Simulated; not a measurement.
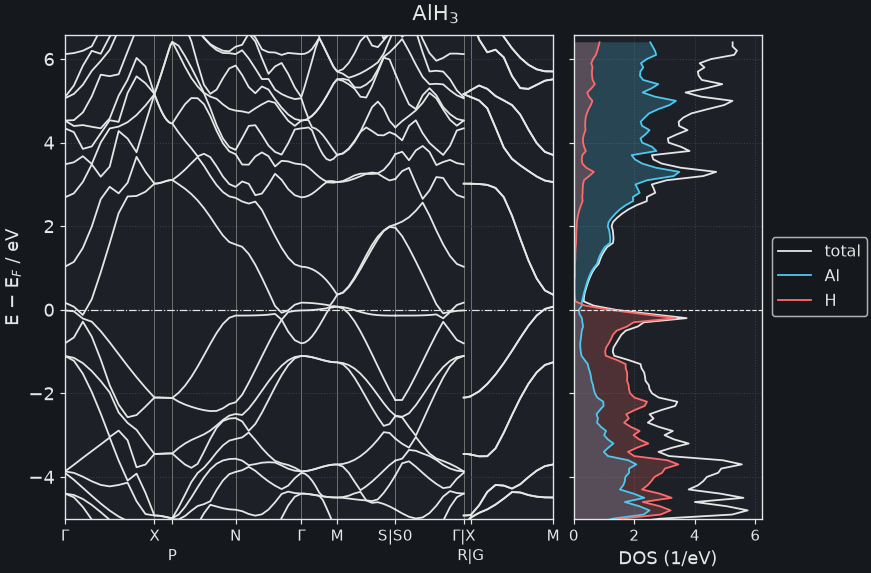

Band structure and density of states. Energies are counted from the Fermi level. The partial curves are projected on Löwdin-orthogonalised atomic shells.

System: AlH3, space group I4_1/amd (No. 141), 16 atoms in the cell.

```
Al H
1.0
    -2.26546    2.26546    8.01548
     2.26546   -2.26546    8.01548
     2.26546    2.26546   -8.01548
Al H
4 12
Direct
  0.79191 0.79191 0.00000
  0.54191 0.04191 0.50000
  0.20809 0.20809 0.00000
  0.95809 0.45809 0.50000
  0.00597 0.50597 0.01194
  0.00597 0.99403 0.50000
  0.49403 0.50597 0.50000
  0.49403 0.99403 0.98806
  0.87500 0.62500 0.75000
  0.87500 0.12500 0.25000
  0.87500 0.12500 0.75000
  0.37500 0.12500 0.25000
  0.74403 0.74403 0.48806
  0.74403 0.25597 0.00000
  0.25597 0.74403 0.00000
  0.25597 0.25597 0.51194
```

Level of theory: DFT PBE, scalar-relativistic, plane waves, PAW, no spin polarisation, 12×12×12 k mesh, 420 eV cutoff, Gaussian smearing of 0.1 eV.

**Is there a gap at the Fermi level?**

A metal: bands cross the Fermi level along this path.

**What is the density of states at the Fermi level?**

The density of states at the Fermi level isn't well fixed here: it changes fast, and within 0.3 eV it runs from 0.33 to 3.7 per eV and cell.

The structure is an invented one, so it need not be a known or stable phase.

The PBE single point behind this (16 atoms in its input) needed 7.3 min of wall time on one thread of Intel Xeon at 2.5 GHz (Skylake/Cascade Lake), with a peak memory of 1.6 GiB. The command was `dft run input.yaml --threads 1 --pin off --max-ram 2560MiB --backend cpu --events-out ev --progress --plain --runs-dir out`. The host was shared, and the program was a development build.
